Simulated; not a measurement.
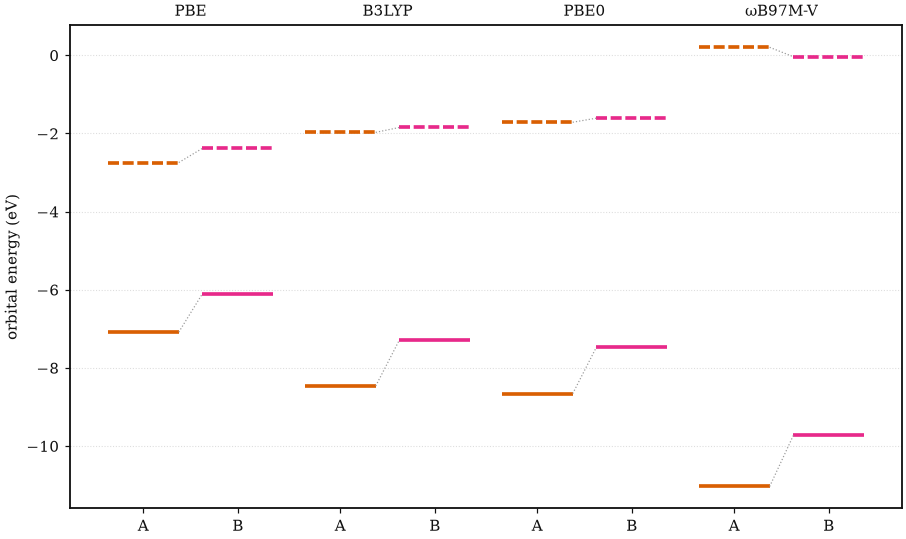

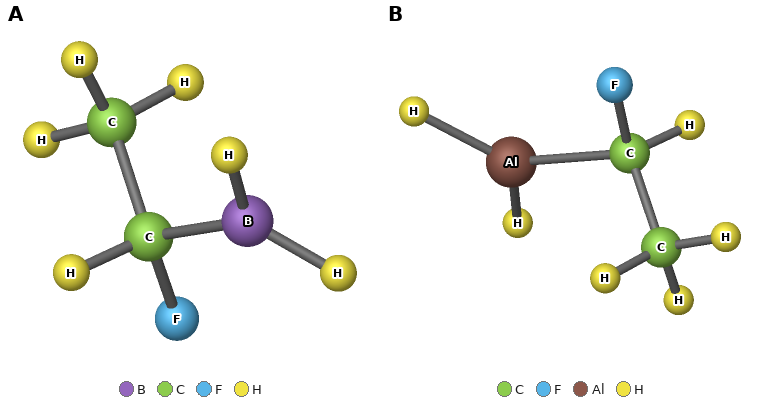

One change: A, C₂H₆BF (SMILES B[C@@H](C)F), becomes B, C₂H₆AlF (SMILES C[C@H](F)[AlH2]). BH₂ on C is replaced by AlH₂. HOMO (solid) and LUMO (dashed) computed in def2-TZVPP at PBE0-D4/def2-TZVP geometries, both minima by their frequencies, gas phase. Empty levels above zero depend strongly on the basis.

What does the change do to HOMO and LUMO?

PBE: the HOMO rises by 0.98 eV, the LUMO rises by 0.36 eV, and the separation goes from 4.34 to 3.72 eV. B3LYP: the HOMO rises by 1.18 eV, the LUMO rises by 0.13 eV, and the separation goes from 6.49 to 5.44 eV. PBE0: the HOMO rises by 1.19 eV, the LUMO rises by 0.10 eV, and the separation goes from 6.95 to 5.86 eV. ωB97M-V: the HOMO rises by 1.30 eV, the LUMO falls by 0.24 eV, and the separation goes from 11.24 to 9.69 eV.

Do the functionals agree on the effect?

Not on every direction; the HOMO shift lies between 0.98 and 1.30 eV and the LUMO shift between −0.24 and 0.36 eV, while the separations themselves differ by up to 6.9 eV between functionals.
